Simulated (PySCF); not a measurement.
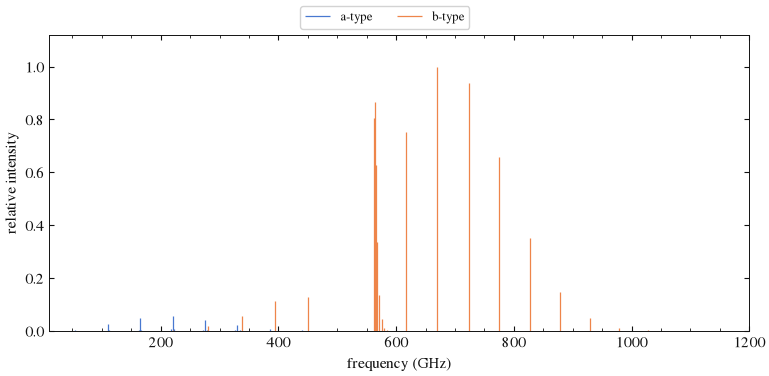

HOF, SMILES OF. Simulated rotational absorption lines between 10 and 1200 GHz at 12 K: rigid rotor with the equilibrium constants and dipole of one optimised conformer (PBE0-D3(BJ)/def2-SVP, PySCF 2.14.0), commonest isotopes; no centrifugal distortion, hyperfine structure, internal rotation or nuclear-spin weights; lines within 1 MHz of each other are summed. Lines of different type are drawn apart.

> What are the rotational constants, and what kind of rotor is it?

Rotational constants A, B, C = 589.2, 28.19, 26.90 GHz; Ray's κ = −1.00, a near-prolate asymmetric top.

> Assign the strongest lines, as J(Ka,Kc).

```
   GHz   upper   lower  type  relative intensity
669.94  2(1,2)  1(0,1)     b                1.00
723.11  3(1,3)  2(0,2)     b                0.94
563.61  2(1,1)  2(0,2)     b                0.87
562.32  1(1,0)  1(0,1)     b                0.81
616.13  1(1,1)  0(0,0)     b                0.75
775.63  4(1,4)  3(0,3)     b                0.66
565.55  3(1,2)  3(0,3)     b                0.63
827.52  5(1,5)  4(0,4)     b                0.35
```

Caveats: coarse grid, loose stop and no frequency check, small forces are noise and the end may be a saddle.

The PBE0-D3(BJ)/def2-SVP geometry optimisation behind this (3 atoms in its input) needed 2.6 s (wall time) on one thread of AMD EPYC, with a peak memory of 0.25 GiB. The host was shared with other jobs.
